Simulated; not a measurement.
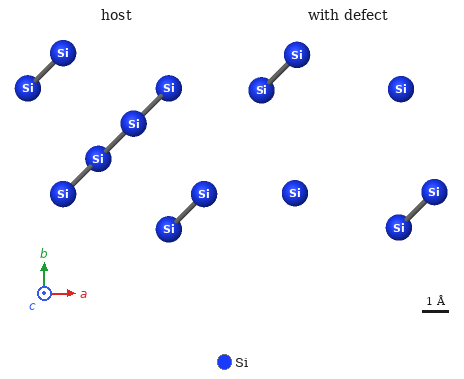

Left: perfect Si. Right: the same region with a pair of point defects, after relaxing the atoms in a supercell of 64 sites. The picture is a ball-and-stick view of the atoms within 4.6 Å of one point, in a slice 3.4 Å thick across the line of sight, seen along the c axis.

Method: DFT, PBEsol, PAW, plane waves. (plane-wave cutoff 420 eV; k-point mesh 1 × 1 × 1; collinear spin) Fermi-Dirac smearing of 0.01 eV. A uniform background neutralises the charged cell. The axes drawn are those of the host's conventional cell.

What kind of defect was made?

Two silicon atoms are taken out (a divacancy), the two sites 2.4 Å apart.

The charge state of the cell is +1.

How does the lattice respond?

One site: around the empty Si site the host had 4 Si at 2.35 Å; after relaxation the nearest atoms are 3 Si at 2.26 to 2.30 Å. The other site: around the empty Si site the host had 4 Si at 2.35 Å; after relaxation the nearest atoms are 3 Si at 2.27 to 2.29 Å. Of the host's atoms, a silicon atom moves furthest from its site, by 0.12 Å. The cell's net moment is 1.00 μB.

Limits of the set-up: the cell is charged, on a uniform background, and energies carry no finite-size correction.
